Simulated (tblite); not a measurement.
# Nudged elastic band of B$_{4}$SiH$_{12}$

The run: nudged elastic band of B$_{4}$SiH$_{12}$ (arachno-B4H10 (SiH3 for H, site b on B)). Method and program: GFN2-xTB nudged elastic band, gas phase (tblite 0.8.0).

Some settings of this run were made unusual or wrong on purpose.

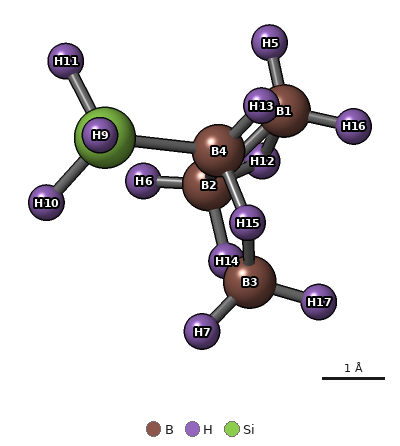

*The structure (ball-and-stick view, seen at a tilt; atoms are numbered from 1 in the order of the input).*

**What the run reported**

```csv
quantity,value
outcome,converged
forward barrier,0.606 eV
hardware,"1 CPU thread, shared host"
wall time,1.3 s
peak memory,0.48 GiB
```

**What went wrong**

Some settings of this run were drawn to be unusual or wrong. It converged; results that depend on the unusual settings are not reference values.

**The input**
```
{"job": {"spring": 0.001, "climb": false, "steps": 60, "xc": "GFN2-xTB", "basis": "xTB", "kind": "neb"}, "charge": 0, "multiplicity": 1}
B     -0.684509     1.094865     1.358243
B     -0.836126    -0.492355     0.675445
B     -1.164432    -0.035191    -1.442453
B      0.483439     0.473820    -0.034156
H     -0.146674     1.213497     2.397507
H     -0.574917    -1.556578     1.106264
H     -0.959299    -0.876257    -2.239708
Si     2.009821    -0.773560    -0.216059
H      3.041862    -0.286315    -1.153938
H      1.695339    -2.125383    -0.713672
H      2.730796    -1.002760     1.048360
H     -1.637996     0.085847     1.469275
H      0.916326     1.574993     0.075430
H     -1.572667    -0.668191    -0.367368
H     -0.084897     0.603303    -1.257456
H     -1.295522     2.028765     0.986572
H     -2.006450     0.754271    -1.672687
```

The first line tells a small driver script what to run in tblite; the rest is the geometry in Å.

Command:
```bash
OMP_NUM_THREADS=1 python <driver script> task.json out
```

**What the program printed**
```
image   E - E0 / eV
  0       0.0000
  1       0.0849
  2       0.4216
  3       0.6057
  4       0.3112
  5       0.0676
  6      -0.0000
```

Hardware used: one thread of Arm Neoverse V2. The machine was shared with other jobs.
